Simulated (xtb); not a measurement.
# CCl5CoN (charge −3): geometry relaxation (part 1 of 3)

The run: geometry relaxation of CCl5CoN, charge −3. Method and program: GFN2-xTB (xtb 6.7.1 later snapshot).

The geometry comes from this level: GFN2-xTB.

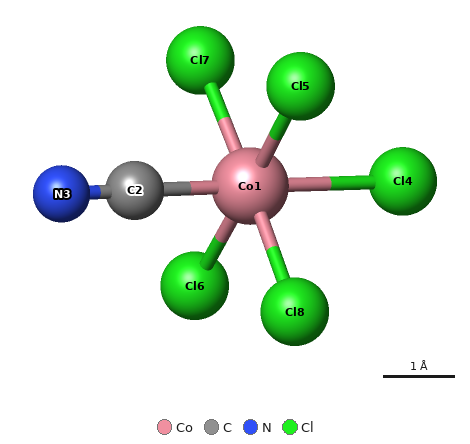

Figure 1. The input geometry (ball-and-stick view, seen at a tilt; atoms are numbered from 1 in the order of the input). Sticks mark near contacts. Bond lengths as drawn: Cl–Co 2.27 to 2.41 Å, C–Co 1.82 Å and C–N 1.15 Å.

## Input (start.xyz)
```
8
start
Co     0.00130000     0.00379000    -0.31622000
C      0.00766000    -0.00794000     1.49990000
N      0.00628000    -0.02195000     2.65130000
Cl    -0.02407000     0.01014000    -2.72276000
Cl     2.26934000    -0.01314000    -0.30219000
Cl    -2.26585000     0.02241000    -0.25583000
Cl     0.02228000     2.27110000    -0.26917000
Cl    -0.01694000    -2.26441000    -0.28503000
```

Command:
```bash
xtb start.xyz --chrg -3 --opt vtight | tee out.txt
```

## What the program printed
```
* xtb version 6.7.1
   ID    Z sym.   atoms
    1   27 Co     1
    2    6 C      2
    3    7 N      3
    4   17 Cl     4-8

           -------------------------------------------------
          |                Calculation Setup                |
           -------------------------------------------------

          program call               : xtb start.xyz --chrg -3 --opt vtight
          coordinate file            : start.xyz
          omp threads                :                     1

           -------------------------------------------------
          |                 G F N 2 - x T B                 |
           -------------------------------------------------

      * Hamiltonian:
        H0-scaling (s, p, d)           1.850000    2.230000    2.230000
        zeta-weighting                 0.500000
      * Dispersion:
        s8                             2.700000
        a1                             0.520000
        a2                             5.000000
        s9                             5.000000
      * Repulsion:
        kExp                           1.500000    1.000000
        rExp                           1.000000
      * Coulomb:
        alpha                          2.000000
        third order                    shell-resolved
        anisotropic                    true
        a3                             3.000000
        a5                             4.000000
        cn-shift                       1.200000
        cn-exp                         4.000000
        max-rad                        5.000000

          ...................................................
          :                      SETUP                      :
          :.................................................:
          :  # basis functions                  68          :
          :  # atomic orbitals                  62          :
          :  # shells                           22          :
          :  # electrons                        56          :
          :  max. iterations                   250          :
          :  Hamiltonian                  GFN2-xTB          :
          :  restarted?                      false          :
          :  GBSA solvation                  false          :
          :  PC potential                    false          :
          :  electronic temp.          300.0000000     K    :
          :  accuracy                    1.0000000          :
          :  -> integral cutoff          0.2500000E+02      :
          :  -> integral neglect         0.1000000E-07      :
          :  -> SCF convergence          0.1000000E-05 Eh   :
          :  -> wf. convergence          0.1000000E-03 e    :
          :  Broyden damping             0.4000000          :
          :  net charge                         -3          :
          :  unpaired electrons                  0          :
          ...................................................

 iter      E             dE          RMSdq      gap      omega  full diag
   1    -30.1657306 -0.301657E+02  0.158E+01    0.00       0.0  T
   2    -27.0658363  0.309989E+01  0.257E+01    0.12       1.0  T
   3    -32.0573112 -0.499147E+01  0.711E+00    1.04       1.0  T
   4    -32.1153621 -0.580510E-01  0.538E+00    1.12       1.0  T
   5    -32.0503436  0.650185E-01  0.479E+00    1.10       1.0  T
   6    -32.0968142 -0.464706E-01  0.268E+00    1.07       1.0  T
   7    -32.1161285 -0.193142E-01  0.144E+00    1.04       1.0  T
   8    -32.1221731 -0.604461E-02  0.989E-01    1.04       1.0  T
   9    -32.1261641 -0.399102E-02  0.279E-01    1.03       1.0  T
  10    -32.1261334  0.306962E-04  0.227E-01    1.03       1.0  T
  11    -32.1261485 -0.150684E-04  0.131E-01    1.03       1.0  T
  12    -32.1262016 -0.531421E-04  0.341E-02    1.03       1.0  T
  13    -32.1262041 -0.251524E-05  0.231E-02    1.03       1.5  T
  14    -32.1262042 -0.513447E-07  0.238E-02    1.03       1.5  T
  15    -32.1262062 -0.197365E-05  0.139E-02    1.03       2.5  T
  16    -32.1262066 -0.432200E-06  0.198E-03    1.03      17.9  T
  17    -32.1262066 -0.120734E-07  0.160E-03    1.03      22.1  T
  18    -32.1262066 -0.529654E-08  0.392E-04    1.03      90.3  T
  19    -32.1262066 -0.487397E-09  0.359E-05    1.03     984.9  T

   *** convergence criteria satisfied after 19 iterations ***

         #    Occupation            Energy/Eh            Energy/eV
      -------------------------------------------------------------
         1        2.0000           -0.6403242             -17.4241
       ...           ...                  ...                  ...
        22        2.0000            0.0077954               0.2121
        23        2.0000            0.0178690               0.4862
        24        2.0000            0.0178924               0.4869
        25        2.0000            0.0207208               0.5638
        26        2.0000            0.0572387               1.5575
        27        2.0000            0.0572480               1.5578
        28        2.0000            0.0583956               1.5890 (HOMO)
        29                          0.0962230               2.6184 (LUMO)
        30                          0.1333989               3.6300
        31                          0.2147641               5.8440
        32                          0.2147855               5.8446
        33                          0.4781595              13.0114
       ...                                ...                  ...
        62                          1.6867957              45.9000
      -------------------------------------------------------------
                  HL-Gap            0.0378275 Eh            1.0293 eV
             Fermi-level            0.0775310 Eh            2.1097 eV

 SCC (total)                   0 d,  0 h,  0 min,  0.030 sec
 SCC setup                      ...        0 min,  0.000 sec (  0.340%)
 Dispersion                     ...        0 min,  0.000 sec (  0.121%)
 classical contributions        ...        0 min,  0.000 sec (  0.025%)
 integral evaluation            ...        0 min,  0.003 sec ( 10.689%)
 iterations                     ...        0 min,  0.020 sec ( 67.586%)
 molecular gradient             ...        0 min,  0.006 sec ( 20.730%)
 printout                       ...        0 min,  0.000 sec (  0.457%)

         :::::::::::::::::::::::::::::::::::::::::::::::::::::
         ::                     SUMMARY                     ::
         :::::::::::::::::::::::::::::::::::::::::::::::::::::
         :: total energy             -32.014658745540 Eh    ::
         :: gradient norm              0.021984596157 Eh/a0 ::
         :: HOMO-LUMO gap              1.029337647510 eV    ::
         ::.................................................::
         :: SCC energy               -32.126180264466 Eh    ::
         :: -> isotropic ES            0.790568181797 Eh    ::
         :: -> anisotropic ES         -0.073663128191 Eh    ::
         :: -> anisotropic XC         -0.039949776994 Eh    ::
         :: -> dispersion             -0.015914094547 Eh    ::
         :: repulsion energy           0.111521518926 Eh    ::
         :: add. restraining           0.000000000000 Eh    ::
         :: total charge              -2.999999999953 e     ::
         :::::::::::::::::::::::::::::::::::::::::::::::::::::

      -----------------------------------------------------------
     |                   =====================                   |
     |                        A N C O P T                        |
     |                   =====================                   |
     |               Approximate Normal Coordinate               |
     |                Rational Function Optimizer                |
      -----------------------------------------------------------

          ...................................................
          :                      SETUP                      :
          :.................................................:
          :   optimization level         verytight          :
          :   max. optcycles                   200          :
          :   ANC micro-cycles                  20          :
          :   degrees of freedom                18          :
          :.................................................:
          :   RF solver                   davidson          :
          :   write xtbopt.log                true          :
          :   linear?                        false          :
          :   energy convergence         0.1000000E-06 Eh   :
          :   grad. convergence          0.2000000E-03 Eh/α :
          :   maximum RF displ.          1.0000000          :
          :   Hlow (freq-cutoff)         0.1000000E-01      :
          :   Hmax (freq-cutoff)         5.0000000          :
          :   S6 in model hess.         20.0000000          :
          ...................................................

generating ANC from exact Hessian ...
Using Lindh-Hessian (1995)
 Shifting diagonal of input Hessian by    1.3946870472306151E-002
 Lowest  eigenvalues of input Hessian
    0.010000    0.010719    0.010806    0.013305    0.013912    0.000000
    0.000000    0.000000    0.000000    0.000000    0.000000    0.014076
    0.014867    0.014918    0.015288    0.017415    0.056005    0.069479
 Highest eigenvalues
    0.073678    0.168786    0.198426    0.329734    0.546396    2.393343

........................................................................
.............................. CYCLE    1 ..............................
........................................................................

 iter      E             dE          RMSdq      gap      omega  full diag
   1    -32.1262066 -0.321262E+02  0.296E-05    1.03       0.0  T
   2    -32.1262066 -0.304112E-11  0.292E-05    1.03    1211.0  T
   3    -32.1262066 -0.341061E-11  0.142E-05    1.03    2489.3  T
     SCC iter.                  ...        0 min,  0.004 sec
     gradient                   ...        0 min,  0.006 sec
 * total energy  :   -32.0146587 Eh     change       -0.7830181E-11 Eh
   gradient norm :     0.0219853 Eh/α   predicted     0.0000000E+00 (-100.00%)
   displ. norm   :     0.2835021 α      lambda       -0.3873058E-02
   maximum displ.:     0.1816186 α      in ANC's #12, #8, #11, ...

........................................................................
.............................. CYCLE    2 ..............................
........................................................................

 iter      E             dE          RMSdq      gap      omega  full diag
   1    -32.1218504 -0.321219E+02  0.334E-01    0.87       0.0  T
   2    -32.1221319 -0.281512E-03  0.312E-01    0.85       1.0  T
   3    -32.1224564 -0.324475E-03  0.119E-01    0.86       1.0  T
   4    -32.1224517  0.471374E-05  0.583E-02    0.86       1.0  T
   5    -32.1224592 -0.751114E-05  0.322E-02    0.86       1.1  T
   6    -32.1224631 -0.388298E-05  0.191E-02    0.86       1.8  T
   7    -32.1224636 -0.525478E-06  0.286E-03    0.86      12.4  T
   8    -32.1224636 -0.170064E-07  0.134E-03    0.86      26.4  T
   9    -32.1224636 -0.416514E-08  0.901E-04    0.86      39.2  T
  10    -32.1224636 -0.268830E-08  0.400E-04    0.86      88.5  T
     SCC iter.                  ...        0 min,  0.011 sec
     gradient                   ...        0 min,  0.006 sec
 * total energy  :   -32.0164474 Eh     change       -0.1788647E-02 Eh
   gradient norm :     0.0078375 Eh/α   predicted    -0.2092177E-02 (  16.97%)
   displ. norm   :     0.0880838 α      lambda       -0.1863122E-03
   maximum displ.:     0.0607743 α      in ANC's #8, #10, #12, ...

........................................................................
.............................. CYCLE    3 ..............................
........................................................................

 iter      E             dE          RMSdq      gap      omega  full diag
   1    -32.1238904 -0.321239E+02  0.153E-01    0.84       0.0  T
   2    -32.1238834  0.696030E-05  0.103E-01    0.84       1.0  T
   3    -32.1239069 -0.235019E-04  0.716E-02    0.84       1.0  T
   4    -32.1239253 -0.183597E-04  0.179E-02    0.84       2.0  T
   5    -32.1239264 -0.112779E-05  0.740E-03    0.84       4.8  T
   6    -32.1239265 -0.776369E-07  0.445E-03    0.84       8.0  T
   7    -32.1239265 -0.305939E-07  0.295E-03    0.84      12.0  T
   8    -32.1239266 -0.211045E-07  0.102E-03    0.84      34.6  T
   9    -32.1239266 -0.253618E-08  0.487E-04    0.84      72.6  T
  10    -32.1239266 -0.655362E-09  0.319E-04    0.84     110.8  T
     SCC iter.                  ...        0 min,  0.011 sec
     gradient                   ...        0 min,  0.006 sec
 * total energy  :   -32.0164514 Eh     change       -0.4025411E-05 Eh
   gradient norm :     0.0032941 Eh/α   predicted    -0.9387901E-04 (2232.16%)
   displ. norm   :     0.0615545 α      lambda       -0.1499400E-03
   maximum displ.:     0.0494728 α      in ANC's #10, #2, #3, ...

........................................................................
.............................. CYCLE    4 ..............................
........................................................................
```

Time and hardware: the xtb run behind this (8 atoms in its input) needed 0.28 s on one thread of Arm Neoverse N1. The host was shared with other jobs, which can slow a run.
